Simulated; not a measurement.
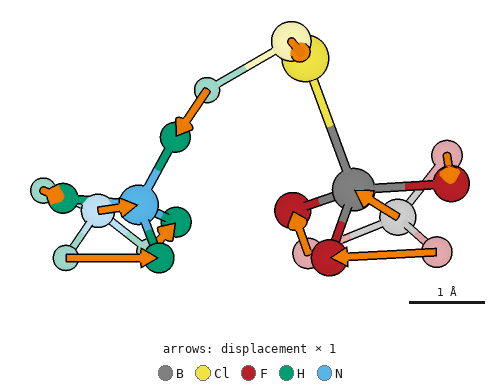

A relaxation of BNH4ClF3. The starting structure is drawn faded, the final one solid; orange arrows show the displacements, at their true length. The two geometries are superimposed by the best rigid fit.

Style: ball-and-stick. Shown at a tilt.

The run was meant to prepare an end point of a later path (reaction) calculation, from a guessed geometry; whether the relaxed structure still is that end point isn't judged here.

Computed with RKS B3LYP/def2-SVP. Set-up: no spin polarisation; force threshold 0.03 eV/Å; at most 50 steps.

> What happened in the run?

The energy falls by 12.4 kcal/mol in 30 accepted moves (34 points after the start). The largest force component goes from 1.1 to 0.0082 eV/Å. The line search rejected the trial steps at points 3, 13, 20, 32 of the run, counted from 0. The forces were under the threshold at step 19 (counted from 0), but the run went on from there. An F atom moves most after the best rigid fit: 1.44 Å. Largest moves by element: F 1.44 Å, H 1.25 Å, Cl 0.73 Å, B 0.73 Å, N 0.56 Å. Near-neighbour distances that change, for instance: H–N 2.306 → 1.068 Å, B–Cl 3.158 → 1.991 Å, Cl–H 1.318 → 2.039 Å, B–F 1.309 → 1.389 Å. New bonds form: B–Cl (3.16 → 1.99 Å), H–N (2.31 → 1.07 Å). Bonds break: Cl–H (1.32 → 2.04 Å). Bond angles that change, for instance: F–B–F 119.0° → 107.8°, H–N–H 107.3° → 114.3°, H–N–H 106.7° → 113.1°. Cost: 90 s on 2 threads of Intel(R) Xeon(R) Platinum 8488C (Sapphire Rapids), with other jobs on the host, peak memory 0.26 GiB.
